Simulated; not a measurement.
# Where the states of MXene V₃N₂ lie

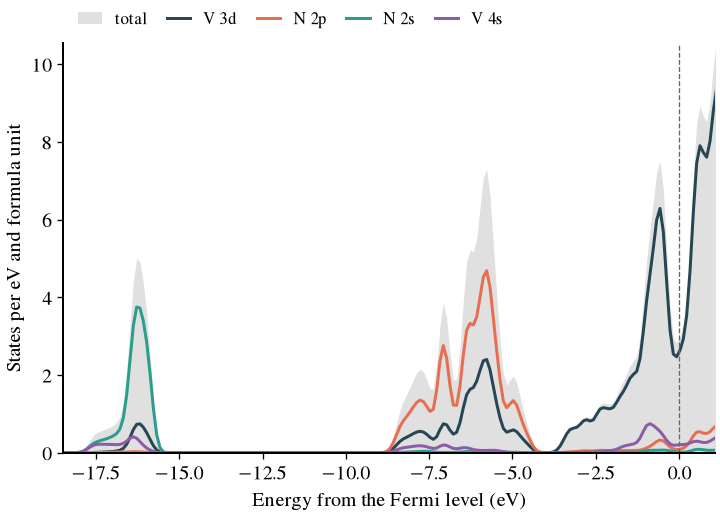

MXene V₃N₂; a = 2.857 Å in the plane. Calculated with the PBE functional (a plane-wave cutoff of 420 eV and 18 × 18 × 1 k-points). The curves are smoothed (Gaussian, σ = 0.1 eV). Zero is the Fermi level.

At the Fermi level lie 2.9 states per eV and formula unit, mostly V 3d (88 %). The Fermi level lies at a dip of the curve, which within 1.1 eV rises to 7.5 below and 9.9 above. The tallest filled peak in the plot stands near −0.6 eV and is mostly V 3d (83 %).

The run (SCF, states at listed k-points, fields at the nuclei and DOS, PBE, spin-polarised, V3N2, 5 atoms, k-mesh 18×18×1, cutoff 420 eV) took 15 s on 8 threads of Arm Neoverse N1, shared host.
